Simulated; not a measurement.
# Cs on Pt(100): the work function

The potential energy of an electron, averaged over planes parallel to the surface, for a clean slab of Pt(100) and one with Cs on its upper face (PBE). Zero is each slab's Fermi level.

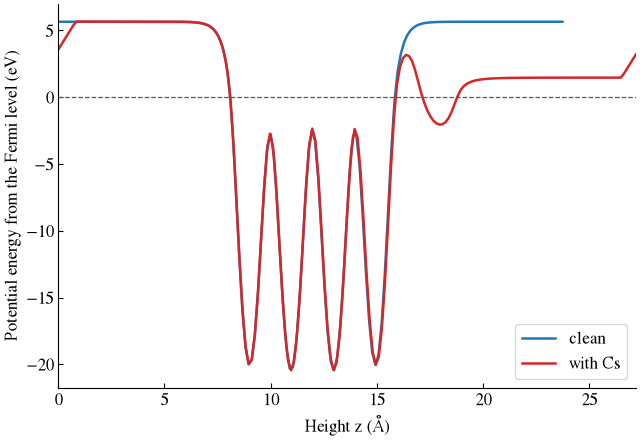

There is one Cs atom to 30.7 Å² of surface. Cs lowers the work function of the covered face from 5.66 to 1.47 eV; the bare lower face of the same slab stays at 5.67 eV. A drop means that the layer carries a dipole with its positive end outwards, of 0.71 e Å for each adsorbate. The slopes at the cell's edges are the counter-step of the dipole correction.

Values given without a source come from calculations.

Wall times of the underlying runs (PBE, cutoff 420 eV), all on 4 threads of Arm Neoverse V1, shared host:

| run | formula | atoms | k-mesh | wall time |
| --- | --- | --- | --- | --- |
| relaxation of atoms | Pt | 4 | 12×12×1 | 23 s |
| relaxation of atoms and DOS | CsPt16 | 17 | 6×6×1 | 5.4 min |
